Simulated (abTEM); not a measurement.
# Atom columns of Cu₂O along [001]: a STEM simulation

Cu₂O, cubic, space group Pn3̄m (No. 224), a = 4.327 Å. Multislice simulation (abTEM) with 200 keV electrons focused to a probe of 25 mrad half-angle, through 17 Å of crystal along [001], with the atoms at rest. The potential is that of free atoms plus the change by bonding from a density by PBE in GPAW (a 550 eV cutoff and 5 × 5 × 5 k-points). The annular bright-field detector collects from 12 to 25 mrad. Columns that are equal by symmetry are averaged. Symbols in the lower left quarter mark the atom columns.

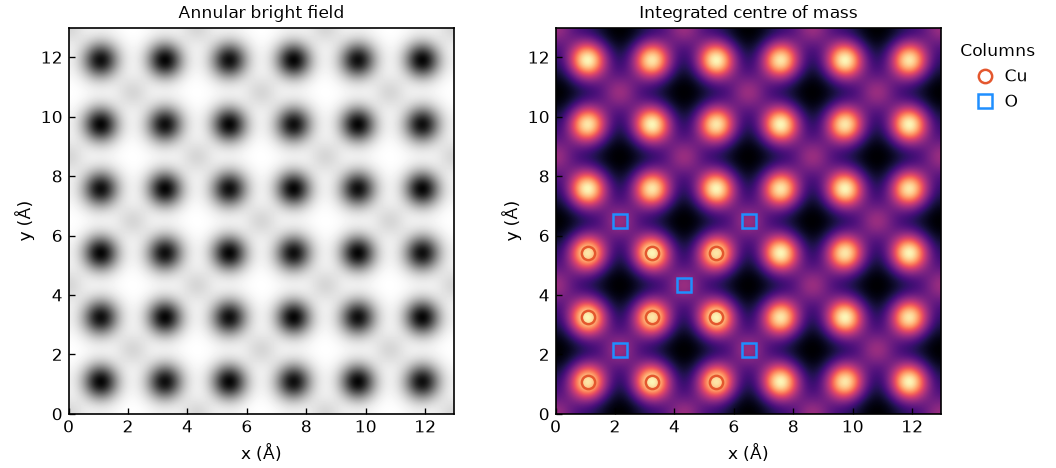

In the annular bright field atoms are dark: the Cu column lies about 12 % under the open gap and O about 2 %. The integrated centre-of-mass signal is built from the deflection of the beam and is bright on the atoms; here the Cu column is the brightest and O the faintest of the columns.

Run time: 18 s on 1 thread of Arm Neoverse N1, shared host (abTEM, STEM image, Cu2O).
